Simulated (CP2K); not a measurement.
# AlBH2OF2 (SMILES O[B](F)[AlH][F]) at AM1

Aim: the energy change on altering one bond length of AlBH2OF2 at AM1, from 2 runs. 

The results are computed with CP2K 2026.2.

7 further runs of the same task are left out: 1 that didn't finish, 6 set aside as unsound or not needed. Runs told in other sessions of the task aren't counted.

### Step 1. The structure to begin with

AlBH2OF2 has 7 atoms, charge 0, and is taken as a singlet. SMILES: `O[B](F)[AlH][F]`. The coordinates come from a PBE0-D4/def2-TZVP relaxation. This is one conformer, not always the lowest.

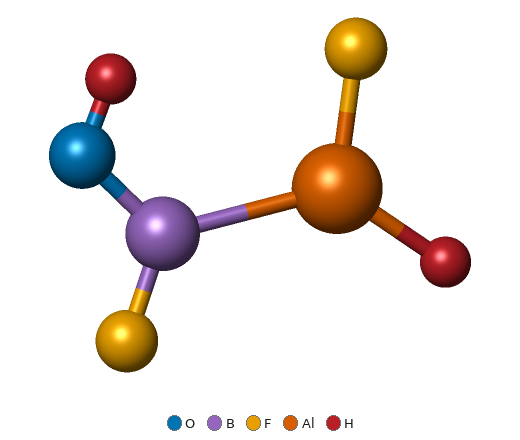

The structure, seen from a chosen angle (oxygen blue, boron purple, fluorine amber, aluminium orange, hydrogen red).

### Step 2. A single-point energy at AM1

Contents of gas.inp:

```
&GLOBAL
    PROJECT gas
    RUN_TYPE ENERGY
    PRINT_LEVEL MEDIUM
&END GLOBAL

&FORCE_EVAL
    METHOD QUICKSTEP
    &DFT
        CHARGE 0
        MULTIPLICITY 1
        &QS
            METHOD AM1
            EPS_DEFAULT 1.0E-10
            &SE
                &COULOMB
                    CUTOFF [angstrom] 50
                    RC_RANGE [angstrom] 0
                &END COULOMB
                &EXCHANGE
                    CUTOFF [angstrom] 50
                    RC_RANGE [angstrom] 0
                &END EXCHANGE
            &END SE
        &END QS
        &POISSON
            PERIODIC NONE
            POISSON_SOLVER ANALYTIC
        &END POISSON
        &SCF
            SCF_GUESS ATOMIC
            EPS_SCF 1.0E-07
            MAX_SCF 50
            &OT ON
                MINIMIZER CG
                PRECONDITIONER FULL_ALL
            &END OT
            &OUTER_SCF
                EPS_SCF 1.0E-07
                MAX_SCF 5
            &END OUTER_SCF
        &END SCF
        &PRINT
            &MOMENTS
                PERIODIC F
                REFERENCE COM
                MAX_MOMENT 1
            &END MOMENTS
            &MO_CUBES
                NLUMO 5
                NHOMO -1
                WRITE_CUBE F
            &END MO_CUBES
            &HIRSHFELD OFF
            &END HIRSHFELD
        &END PRINT
    &END DFT
    &SUBSYS
        &CELL
            ABC [angstrom] 14.3 15.5 16.5
            PERIODIC NONE
        &END CELL
        &COORD
            SCALED T
            O    0.53169580   0.49286129   0.63352424
            B    0.53515734   0.46001613   0.55777273
            F    0.58124126   0.38587419   0.55022121
            Al   0.47059091   0.52306129   0.45588182
            F    0.41875874   0.61412581   0.48402121
            H    0.49797552   0.54633226   0.63691818
            H    0.46443007   0.49855806   0.36308182
        &END COORD
    &END SUBSYS
&END FORCE_EVAL
```

Started as:

```bash
$ OMP_NUM_THREADS=1 cp2k.psmp -i gas.inp > gas.out 2>&1
```

Standard output:

```text
CP2K| version string:                                       CP2K version 2026.2
[...]
 GLOBAL| Method name                                                        CP2K
[...]
 GLOBAL| Run type                                                         ENERGY
[...]
                             - Atoms:                                          7
[...]
                             - Spherical basis functions:                     22
[...]
 Number of electrons:                                                         28
[...]
     1 OT CG       0.15E+00    0.0     0.30632987       -48.4390122104 -4.84E+01
[...]
     4 OT CG       0.38E+00    0.0     0.00000006       -52.9878556365 -4.61E-12
  *** SCF run converged in     4 steps ***
  Core-core repulsion energy [eV]:                           1648.00165588130926
  Core Hamiltonian energy [eV]:                             -2407.15358658717241
  Two-electron integral energy [eV]:                        -1365.44189751213617
  Electronic energy [eV]:                                   -3089.87453534324050
  Total energy [eV]:                                        -1441.87287946193146
  Atomic reference energy [eV]:                              1431.68287182021345
  Heat of formation [kcal/mol]:                              -234.98717724724420
[...]
 SE_DIPOLE| Moment [Debye]          0.82871292      -1.01803692       1.07593769
 SE_DIPOLE| Derivative [a.u.]       0.00000000       0.00000000       0.00000000
 *** WARNING in qs_scf_post_se.F:140 :: Printing of MO cube files not ***
 *** implemented for Semi-Empirical method.                           ***
 ENERGY| Total FORCE_EVAL ( QS ) energy [hartree]            -52.987855636549234
[...]
```

Wall time 0.83 s (1 thread of Arm Neoverse V1, shared host).

### Step 3. The distorted shape at the same level

Contents of gas.inp:

```
&GLOBAL
   PROJECT_NAME gas
   RUN_TYPE ENERGY
   PRINT_LEVEL MEDIUM
&END GLOBAL
&FORCE_EVAL
   METHOD QS
   &DFT
      CHARGE 0
      MULTIPLICITY 1
      &QS
         METHOD AM1
         EPS_DEFAULT 1.0E-10
         &SE
            &COULOMB
               CUTOFF [angstrom] 50
               RC_RANGE [angstrom] 0
            &END COULOMB
            &EXCHANGE
               CUTOFF [angstrom] 50
               RC_RANGE [angstrom] 0
            &END EXCHANGE
         &END SE
      &END QS
      &POISSON
         PERIODIC NONE
         POISSON_SOLVER ANALYTIC
      &END POISSON
      &SCF
         SCF_GUESS ATOMIC
         EPS_SCF 1.0E-07
         MAX_SCF 50
         &OT ON
            MINIMIZER CG
            PRECONDITIONER FULL_ALL
         &END OT
         &OUTER_SCF
            EPS_SCF 1.0E-07
            MAX_SCF 5
         &END OUTER_SCF
      &END SCF
      &PRINT
         &MOMENTS
            PERIODIC F
            REFERENCE COM
            MAX_MOMENT 1
         &END MOMENTS
         &MO_CUBES
            NLUMO 5
            NHOMO -1
            WRITE_CUBE F
         &END MO_CUBES
         &HIRSHFELD OFF
         &END HIRSHFELD
      &END PRINT
   &END DFT
   &SUBSYS
      &CELL
         ABC [angstrom] 14.3 15.5 17.7
         PERIODIC NONE
      &END CELL
      &COORD
         SCALED T
         O    0.53169580   0.49286129   0.65907503
         B    0.53515734   0.46001613   0.58845921
         F    0.58124126   0.38587419   0.58141966
         Al   0.47059091   0.52306129   0.49347616
         F    0.41875874   0.61412581   0.51970780
         H    0.49797552   0.54633226   0.66223887
         H    0.45950140   0.47895555   0.33776113
      &END COORD
   &END SUBSYS
&END FORCE_EVAL
```

Started as:

```bash
$ OMP_NUM_THREADS=1 cp2k.psmp -i gas.inp > gas.out 2>&1
```

Standard output:

```text
CP2K| version string:                                       CP2K version 2026.2
[...]
 GLOBAL| Method name                                                        CP2K
[...]
 GLOBAL| Run type                                                         ENERGY
[...]
                             - Atoms:                                          7
[...]
                             - Spherical basis functions:                     22
[...]
 Number of electrons:                                                         28
[...]
     1 OT CG       0.15E+00    0.0     0.31246243       -48.4796523252 -4.85E+01
[...]
    47 OT CG       0.11E+00    0.0     0.00000009       -52.7347011450 -2.13E-13
  *** SCF run converged in    47 steps ***
  Core-core repulsion energy [eV]:                           1619.19438580089786
  Core Hamiltonian energy [eV]:                             -2401.93149003324470
  Two-electron integral energy [eV]:                        -1304.49418237068835
  Electronic energy [eV]:                                   -3054.17858121858899
  Total energy [eV]:                                        -1434.98419541769090
  Atomic reference energy [eV]:                              1431.68287182021345
  Heat of formation [kcal/mol]:                               -76.13033676000128
[...]
 SE_DIPOLE| Moment [Debye]          1.11067918      -1.51114031       1.03228673
 SE_DIPOLE| Derivative [a.u.]       0.00000000       0.00000000       0.00000000
 *** WARNING in qs_scf_post_se.F:140 :: Printing of MO cube files not ***
 *** implemented for Semi-Empirical method.                           ***
 ENERGY| Total FORCE_EVAL ( QS ) energy [hartree]            -52.734701145011655
[...]
```

Run time: 0.75 s. Hardware: 1 thread of Arm Neoverse V1, shared host.

### Step 4. Outcome

At AM1:

| quantity | value |
| --- | --- |
| first shape: total energy | -52.98786 Eh |
| first shape: dipole moment | 1.70 D |
| first shape: heat of formation | -235.0 kcal/mol |
| distorted shape: total energy | -52.73470 Eh |
| distorted shape: dipole moment | 2.14 D |
| distorted shape: heat of formation | -76.1 kcal/mol |
| energy change with the Al4–H7 bond stretched from 1.580 to 2.844 Å | 6.889 eV |

With the Al4–H7 bond stretched from 1.580 to 2.844 Å the energy rises by 6.89 eV (159 kcal/mol). The first shape isn't relaxed at this level, so the change isn't measured from a minimum. A restricted reference can't describe the breaking bond well at this length.
